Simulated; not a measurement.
**CH$_{3}$BrOSi (SMILES O=C[SiH2]Br): density, localisation and related maps**

```
atom    x (Å)    y (Å)    z (Å)
   O  -0.7278   0.5688  -1.8819
   C  -0.5038  -0.2614  -1.0404
  Si   0.3363   0.2885   0.6036
  Br   0.6310  -1.4860   1.9004
   H  -0.7774  -1.3284  -1.2074
   H  -0.5475   1.2573   1.2905
   H   1.6503   0.8931   0.2894
```

Geometry: PBE0-D4/def2-TZVP.

Theory: RKS PBE0-D4/def2-TZVPP.

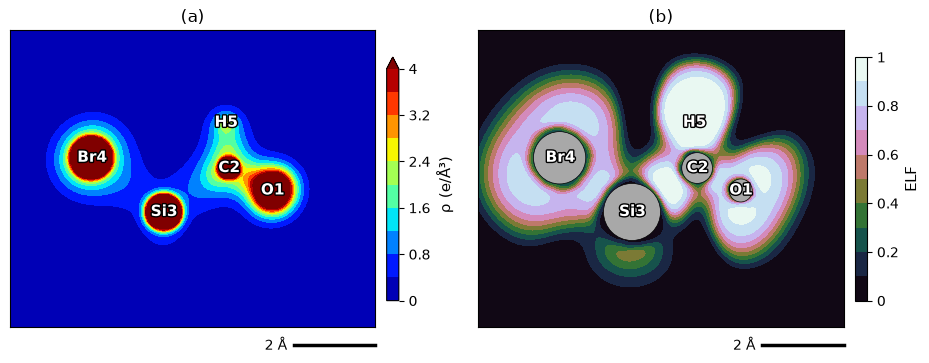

Figure 1. (a) total electron density; (b) ELF on the plane of atoms C2, Si3 and Br4. Grey discs cover the atomic cores in the ELF map.

### Read the bonding off the picture.

The plane passes through O, C, Si, Br and H nuclei. C–O (1.20 Å): ρ at the midpoint is about 3.4 e/Å³; the ELF peaks at about 0.85 between the atoms: a multiple bond. C–Si (1.93 Å): ρ at the midpoint is about 0.93 e/Å³; the ELF peaks at about 1 between the atoms, as expected for a covalent bond. Si–Br (2.22 Å): the density is about 0.78 e/Å³ at the midpoint; the ELF peaks at about 0.85 between the atoms; a polar covalent bond. C–H (1.11 Å): ρ at the midpoint is about 2 e/Å³; the ELF climbs to about 1 towards the hydrogen, as it does in any bond to H: a covalent bond by its length. The ELF also peaks beside O1 and Br4, away from the bonds: lone-pair regions.

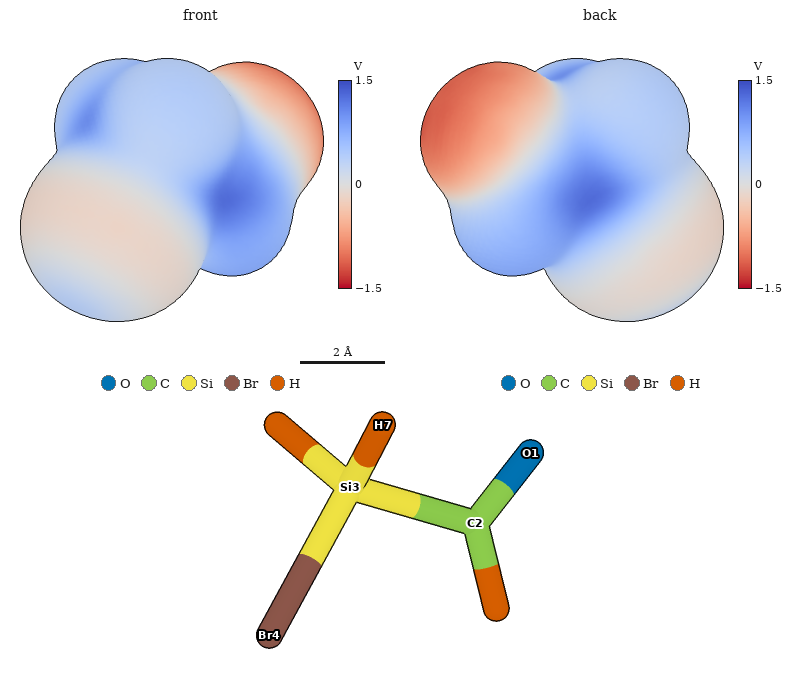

Figure 2. The molecular electrostatic potential painted on the density surface at 0.001 e/bohr³, seen from the front and from behind; red is negative and blue positive. The bare structure is drawn below in the same view.

### Which sites attract a positive test charge, and which a negative one?

A positive charge is drawn to the negative regions and a negative charge to the positive ones. The most negative region (about −1.1 V) lies over O1, the most positive (about +1.2 V) over C2 and Si3. Br4 shows a σ-hole: about +0.4 V at the tip opposite its bond, against about −0.1 V on its flanks. O1 is a likely acceptor of a hydrogen bond.

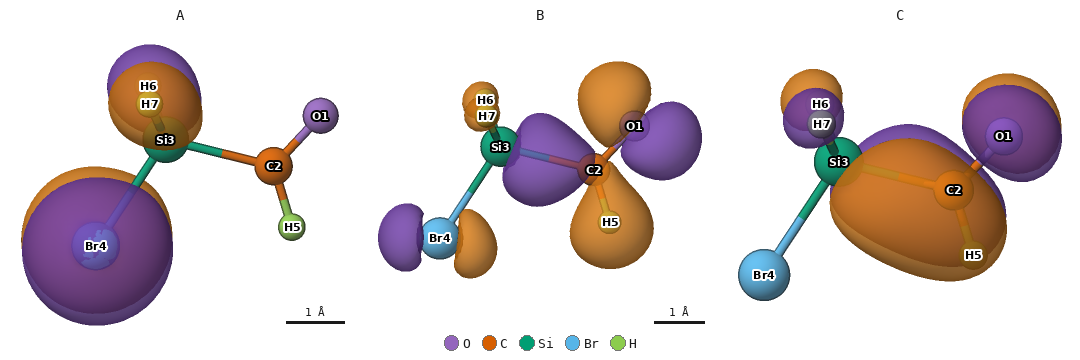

Figure 3. Three frontier orbitals at ±0.1 Å⁻³ᐟ² (orange and purple are the two phases), in no order.

### Order the three orbitals by energy and name them.

A is the HOMO−1 (−8.76 eV). It lies mainly on Br4 (about 80 %) and Si3 (about 10 %); largely a lone pair of Br4. B is the HOMO (−7.44 eV). Its weight (Hirshfeld) is mainly on O1 (about 45 %), C2 (about 20 %), Si3 (about 15 %), H5 (about 10 %) and Br4 (about 5 %). C is the LUMO (−2.06 eV). It lies mainly on C2 (about 40 %), O1 (about 30 %) and Si3 (about 15 %); π-antibonding (π*) across C2–O1.

### What is the HOMO–LUMO gap?

5.38 eV between the orbital energies.

Cost: the PBE0-D4/def2-TZVPP single point behind this (7 atoms in its input) took 3.4 s (wall time) on 2 threads of Arm Neoverse V2. Command: `dft run in.yaml --threads 2 --pin off --events-out ev --progress --plain --max-ram 4352MiB`. The host was shared, so the time is rough. The program was a development build.
